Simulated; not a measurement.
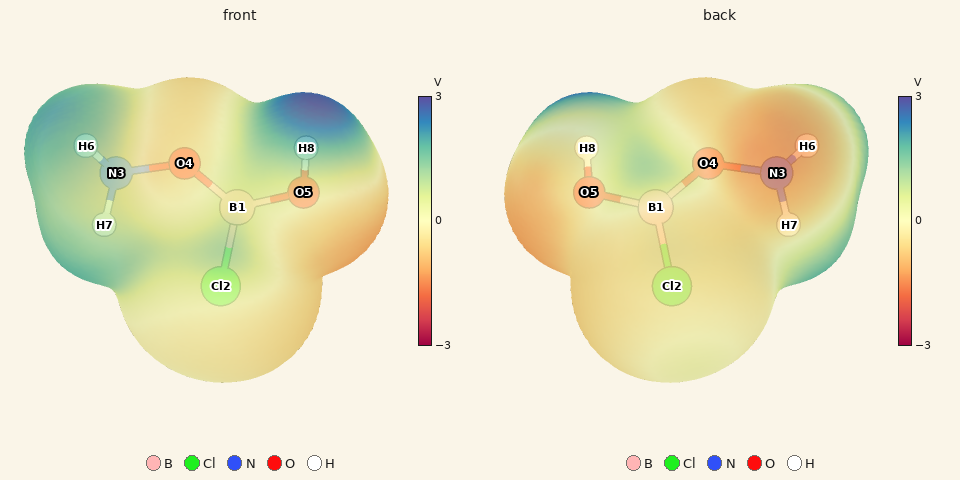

The picture shows: BClH$_{3}$NO$_{2}$ (SMILES NOB(O)Cl). The electrostatic potential painted on the density surface at 0.002 e/bohr³, seen from the front and from behind; the colour scale runs from red (negative) to blue (positive).

Geometry: r2SCAN-D4/def2-SVP.

All numbers below come from isolated molecule in a Gaussian basis; Kohn-Sham density functional theory, functional PBE0.

```xyz
8

B    -0.3928    1.8499   -0.6439
Cl    0.8626    2.3466   -1.7953
N    -1.8587    1.2034   -2.4520
O    -1.5305    1.2298   -1.0537
O    -0.1795    2.0495    0.6758
H    -2.5359    0.4373   -2.4876
H    -1.0182    0.8369   -2.9162
H    -0.9376    1.7606    1.2024
```

### Describe the electrostatic potential map.

The most negative region (about −1.4 V) lies over N3, the most positive (about +2.8 V) over H8. Cl2 shows a σ-hole: about +0.2 V at the tip opposite its bond, against about −0.3 V on its flanks. N3 is a likely acceptor of a hydrogen bond.

### What dipole moment does the calculation give?

Its dipole moment is 2.62 D.

The run behind this (8 atoms in its input) needed 6.9 s on one thread of Intel Xeon 6975P-C (Granite Rapids). The command was `dft run input.yaml --threads 1 --pin off --max-ram 2610MiB --events-out events.jsonl --progress --plain --runs-dir runs`. The host was shared, and the program was a development build.
